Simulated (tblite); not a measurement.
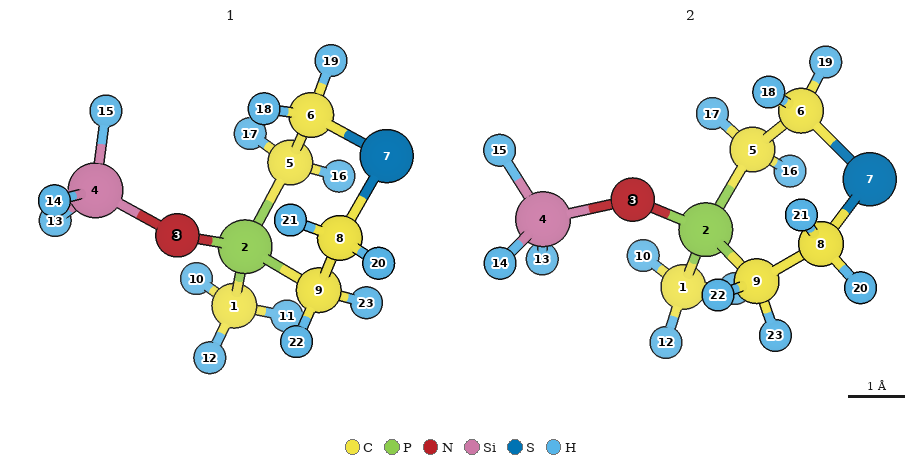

Two geometries of C5H14NPSSi, drawn at one scale. One is the start of a relaxation, the other its converged end. Style: ball-and-stick. Shown at a tilt.

The calculation used GFN2-xTB geometry optimisation, gas phase in tblite 0.8.0. 

### Which geometry has the lower energy?

Structure 1 is the relaxed one. After 136 geometry steps the energy has fallen by 1.170 eV. The atom that moves furthest after the best rigid fit is H15 (1.42 Å). Largest moves by element: H 1.42 Å, S 0.79 Å, Si 0.66 Å, N 0.66 Å, C 0.56 Å, P 0.35 Å. Among the contacts that change: P2–S7 3.203 → 3.381 Å, P2–C9 1.764 → 1.833 Å, C1–H11 1.124 → 1.088 Å, N3–Si4 1.752 → 1.718 Å. Among the angles between lasting bonds that change: C5–P2–C9 115.8° → 102.9°, N3–P2–C5 106.3° → 117.0°, N3–Si4–H14 113.0° → 103.3°. Among other motions, torsion angles change about N3–Si4 by about 65°, P2–N3 by about 60°, P2–C9 by about 40°.
